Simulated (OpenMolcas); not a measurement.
## Energy and gradient calculation, with input and output: C7H8OSi (part 1 of 2)

The run: energy and gradient calculation of C7H8OSi. Method and program: HF/6-31G, RHF (OpenMolcas 26.06).

The geometry comes from this level: GFN2-xTB.

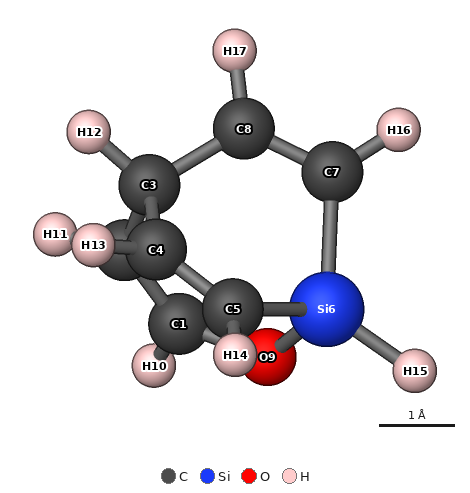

**Figure 1.** The input geometry (ball-and-stick view, seen at an oblique angle; atoms are numbered from 1 in the order of the input).

**The input**
```
&GATEWAY
  BasLib = $CurrDir
  Coord
  17
  bohr
  C     -1.34639207    -3.37828229     0.00000000
  C     -2.76502837    -1.30954241     0.00000000
  C     -1.84080112     1.41075614     0.00000000
  C     -0.34559311     1.87736732     2.38581703
  C      1.97209929     0.96969406     2.70487839
  Si     3.09170532    -1.04562326     0.00000000
  C      1.97209929     0.96969406    -2.70487839
  C     -0.34559311     1.87736732    -2.38581703
  O      1.19523288    -3.53242725     0.00000000
  H     -2.21855737    -5.23386106     0.00000000
  H     -4.78779121    -1.56849158     0.00000000
  H     -3.50122787     2.64079777     0.00000000
  H     -1.30077408     2.96571728     3.83410313
  H      2.98880974     1.32311064     4.43777614
  H      5.54371946    -2.25514247     0.00000000
  H      2.98880974     1.32311064    -4.43777614
  H     -1.30077408     2.96571728    -3.83410313
  Basis = 6-31G
  Group = NoSym

&SEWARD

&SCF
  Thresholds = 1e-10 1e-07 1e-07 1e-05
  PrOrbitals = 1 1

&ALASKA
```

Hardware: 1 thread of Arm Neoverse V1, 24 GiB of memory available, shared host.

Launch command:
```bash
export MOLCAS_MEM=2480
pymolcas test.input > test.log
```

**What the program printed**
```
--- Start Module: gateway ---

                                              &GATEWAY

                       available to each process: 2.5 GB of memory, 1 thread

 Basis Set     1 Label: C.6-31G
 Basis set is read from library:.
 basistype.tbl is not found

 Basis Set     2 Label: SI.6-31G
 Basis set is read from library:.
 basistype.tbl is not found

 Basis Set     3 Label: C.6-31G
 Basis set is read from library:.
 basistype.tbl is not found

 Basis Set     4 Label: O.6-31G
 Basis set is read from library:.
 basistype.tbl is not found

 Basis Set     5 Label: H.6-31G
 Basis set is read from library:.
 basistype.tbl is not found

++    Symmetry information:
      ---------------------

                    Character Table for C1

                             E
                    a        1  x, y, xy, Rz, z, xz, Ry, yz, Rx, I
--

++    Basis set information:
      ----------------------

      Basis set label: C.6-31G.........

      Electronic valence basis set:
      ------------------
      Associated Effective Charge   6.000000 au
      Associated Actual Charge      6.000000 au
      Nuclear Model: Point charge

      Shell  nPrim  nBasis  Cartesian Spherical Contaminant
         s      10       3        X
         p       4       2        X

      Basis set label: SI.6-31G.........

      Electronic valence basis set:
      ------------------
      Associated Effective Charge  14.000000 au
      Associated Actual Charge     14.000000 au
      Nuclear Model: Point charge

      Shell  nPrim  nBasis  Cartesian Spherical Contaminant
         s      16       4        X
         p      10       3        X

      Basis set label: C.6-31G.........

      Electronic valence basis set:
      ------------------
      Associated Effective Charge   6.000000 au
      Associated Actual Charge      6.000000 au
      Nuclear Model: Point charge

      Shell  nPrim  nBasis  Cartesian Spherical Contaminant
         s      10       3        X
         p       4       2        X

      Basis set label: O.6-31G.........

      Electronic valence basis set:
      ------------------
      Associated Effective Charge   8.000000 au
      Associated Actual Charge      8.000000 au
      Nuclear Model: Point charge

      Shell  nPrim  nBasis  Cartesian Spherical Contaminant
         s      10       3        X
         p       4       2        X

      Basis set label: H.6-31G.........

      Electronic valence basis set:
      ------------------
      Associated Effective Charge   1.000000 au
      Associated Actual Charge      1.000000 au
      Nuclear Model: Point charge

      Shell  nPrim  nBasis  Cartesian Spherical Contaminant
         s       4       2        X
--

++    Molecular structure info:
      -------------------------

                    ************************************************
                    **** Cartesian Coordinates / bohr, angstrom ****
                    ************************************************

     Center  Label                x              y              z                     x              y              z
        1      C1              -1.346392      -3.378282       0.000000             -0.712480      -1.787710       0.000000
        2      C2              -2.765028      -1.309542       0.000000             -1.463190      -0.692980       0.000000
        3      C3              -1.840801       1.410756       0.000000             -0.974110       0.746540       0.000000
        4      C4              -0.345593       1.877367       2.385817             -0.182880       0.993460       1.262520
        5      C5               1.972099       0.969694       2.704878              1.043590       0.513140       1.431360
        6      SI6              3.091705      -1.045623       0.000000              1.636060      -0.553320       0.000000
        7      C7               1.972099       0.969694      -2.704878              1.043590       0.513140      -1.431360
        8      C8              -0.345593       1.877367      -2.385817             -0.182880       0.993460      -1.262520
        9      O9               1.195233      -3.532427       0.000000              0.632490      -1.869280       0.000000
       10      H10             -2.218557      -5.233861       0.000000             -1.174010      -2.769640       0.000000
       11      H11             -4.787791      -1.568492       0.000000             -2.533590      -0.830010       0.000000
       12      H12             -3.501228       2.640798       0.000000             -1.852770       1.397450       0.000000
       13      H13             -1.300774       2.965717       3.834103             -0.688340       1.569390       2.028920
       14      H14              2.988810       1.323111       4.437776              1.581610       0.700160       2.348370
       15      H15              5.543719      -2.255142       0.000000              2.933610      -1.193370       0.000000
       16      H16              2.988810       1.323111      -4.437776              1.581610       0.700160      -2.348370
       17      H17             -1.300774       2.965717      -3.834103             -0.688340       1.569390      -2.028920

                    *************************************************
                    **** InterNuclear Distances / bohr, angstrom ****
                    *************************************************

     Atom centers         bohr        angstrom
   11 H11       2 C2      2.039271        1.079135
   14 H14       5 C5      2.039985        1.079513
   16 H16       7 C7
   13 H13       4 C4      2.048026        1.083768
   17 H17       8 C8
   10 H10       1 C1      2.050328        1.084987
   12 H12       3 C3      2.066403        1.093493
    2 C2        1 C1      2.508429        1.327403
    5 C5        4 C4      2.509456        1.327947
    8 C8        7 C7
    9 O9        1 C1      2.546295        1.347441
   15 H15       6 SI6     2.734101        1.446824
    4 C4        3 C3      2.854032        1.510288
    8 C8        3 C3
    3 C3        2 C2      2.873016        1.520335
    9 O9        6 SI6     3.127427        1.654963
    6 SI6       5 C5      3.554066        1.880731
    7 C7        6 SI6
   10 H10       9 O9      3.814294        2.018438
   11 H11       1 C1      3.888261        2.057579
   14 H14       4 C4      3.954236        2.092491
   16 H16       8 C8
   10 H10       2 C2      3.962185        2.096698
   13 H13       5 C5      3.996368        2.114787
   17 H17       7 C7
   12 H12       2 C2      4.018355        2.126422
   12 H12       4 C4      4.029017        2.132064
   12 H12       8 C8
   13 H13       3 C3      4.172515        2.208000
   17 H17       3 C3
   11 H11       3 C3      4.190545        2.217541
   12 H12      11 H11     4.401518        2.329183
   13 H13      12 H12     4.432597        2.345629
   17 H17      12 H12
   11 H11      10 H10     4.476147        2.368675
   15 H15       9 O9      4.532195        2.398334
    9 O9        2 C2      4.541463        2.403239
   14 H14      13 H13     4.632829        2.451588
   17 H17      16 H16
    4 C4        2 C2      4.658560        2.465204
    8 C8        2 C2
    5 C5        3 C3      4.695648        2.484830
    7 C7        3 C3
    8 C8        4 C4      4.771634        2.525040
    3 C3        1 C1      4.814492        2.547719
    6 SI6       1 C1      5.013782        2.653179
   14 H14       6 SI6     5.031436        2.662521
   16 H16       6 SI6
    6 SI6       4 C4      5.104020        2.700931
    8 C8        6 SI6
    9 O9        5 C5      5.309330        2.809576
    9 O9        7 C7
    7 C7        5 C5      5.409757        2.862720
    6 SI6       3 C3      5.510301        2.915926
   15 H15       5 C5      5.520182        2.921154
   15 H15       7 C7
    7 C7        4 C4      5.666635        2.998654
    8 C8        5 C5
--

            Nuclear Potential Energy            520.89273959 au

--- Stop Module: gateway /rc=_RC_ALL_IS_WELL_ ---

--- Start Module: seward ---

                                              &SEWARD

                       available to each process: 2.5 GB of memory, 1 thread

               SEWARD will generate:
                  Multipole Moment integrals up to order  2
                  Kinetic Energy integrals
                  Nuclear Attraction integrals (point charge)
                  One-Electron Hamiltonian integrals
                  Velocity integrals
                  Orbital angular momentum around (  0.5265  -0.4012  -0.0000 )
                  Velocity quadrupole around (  0.5265  -0.4012  -0.0000 )
                  Two-Electron Repulsion integrals

                   Integrals are discarded if absolute value <: 1.00E-14
                   Integral cutoff threshold is set to       <: 1.00E-16

            Nuclear Potential Energy            520.89273959 au

      Basis set specifications :
      Symmetry species         a
      Basis functions          101

--- Stop Module: seward /rc=_RC_ALL_IS_WELL_ ---
--- Module seward spent 4 seconds ---

--- Start Module: scf ---

                                                &SCF

                       available to each process: 2.5 GB of memory, 1 thread

++    Input section:
      --------------

      Header of the integral files:

      Cartesian coordinates in angstrom:
      -----------------------------------------------------
      No.  Label        X            Y            Z
      -----------------------------------------------------
       1   C1        -0.71248000  -1.78771000   0.00000000
       2   C2        -1.46319000  -0.69298000   0.00000000
       3   C3        -0.97411000   0.74654000   0.00000000
       4   C4        -0.18288000   0.99346000   1.26252000
       5   C5         1.04359000   0.51314000   1.43136000
       6   SI6        1.63606000  -0.55332000   0.00000000
       7   C7         1.04359000   0.51314000  -1.43136000
       8   C8        -0.18288000   0.99346000  -1.26252000
       9   O9         0.63249000  -1.86928000   0.00000000
      10   H10       -1.17401000  -2.76964000   0.00000000
      11   H11       -2.53359000  -0.83001000   0.00000000
      12   H12       -1.85277000   1.39745000   0.00000000
      13   H13       -0.68834000   1.56939000   2.02892000
      14   H14        1.58161000   0.70016000   2.34837000
      15   H15        2.93361000  -1.19337000   0.00000000
      16   H16        1.58161000   0.70016000  -2.34837000
      17   H17       -0.68834000   1.56939000  -2.02892000
      -----------------------------------------------------
      Nuclear repulsion energy =  520.89273959
--

++    Orbital specifications:
      -----------------------

      Symmetry species               1
                                     a
      Frozen orbitals                0
      Occupied orbitals             36
      Secondary orbitals            65
      Deleted orbitals               0
      Total number of orbitals     101
      Number of basis functions    101
--

      Molecular charge                           0.000

++    Optimization specifications:
      ----------------------------

      SCF Algorithm: Conventional
      Minimized density differences are used
      Number of density matrices in core                 5
      Maximum number of NDDO SCF iterations            400
      Maximum number of HF SCF iterations              400
      Threshold for SCF energy change             1.00E-10
      Threshold for density matrix                1.00E-07
      Threshold for Fock matrix                   1.00E-07
      Threshold for linear dependence             1.00E-09
      Threshold at which DIIS is turned on        1.50E-01
      Maximum depth in the DIIS procedure                5
      Maximum depth in the BFGS Hessian update          30
      Threshold at which QNR/C2DIIS is turned on  7.50E-02
      Threshold for Norm(delta) (QNR/C2DIIS)      1.00E-05
      All orbitals punched on: SCFORB
--

      Input vectors read from INPORB
      Orbital file label: *Guess orbitals

++ Convergence information
                                   SCF        iterations: Energy and convergence statistics
```

The OpenMolcas run behind this (17 atoms in its input) took 19 s of wall time on one thread of Arm Neoverse V1. The machine was shared with other jobs.
